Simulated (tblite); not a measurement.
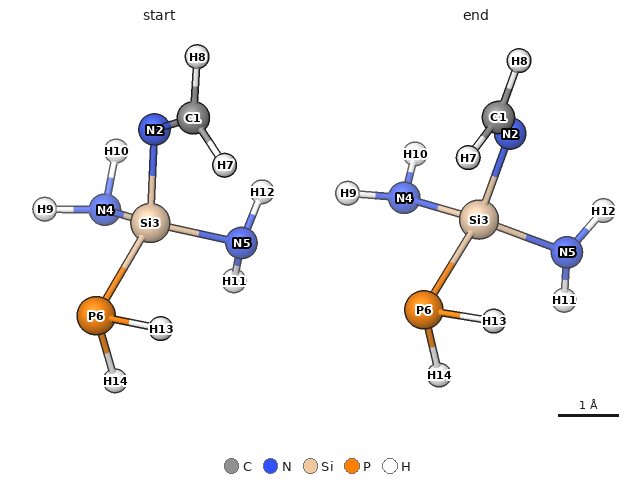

The structure of CH8N3PSi before (left) and after (right) a relaxation, at one scale.

A ball-and-stick model, seen from a free direction.

These are results of GFN2-xTB geometry optimisation, gas phase (tblite 0.8.0), not measurements. 

### Summarise the run.

The largest move after the best rigid fit is that of H7, 1.27 Å. By element the largest moves are H 1.27 Å, N 0.65 Å, Si 0.27 Å, C 0.26 Å, P 0.21 Å. Near-neighbour distances that change, for instance: Si3–P6 2.135 → 2.254 Å, N2–Si3 1.675 → 1.748 Å, Si3–N5 1.657 → 1.725 Å, Si3–N4 1.673 → 1.733 Å. Among the angles between lasting bonds that change: N4–Si3–N5 98.2° → 113.8°, Si3–N4–H10 104.5° → 117.5°, Si3–N4–H9 106.4° → 118.1°. Among other motions, groups turn about N2–Si3 by about 65°. Over 111 geometry steps the energy falls by 1.303 eV. The run took 0.71 s on 1 thread of Arm Neoverse V1, with other jobs on the host.
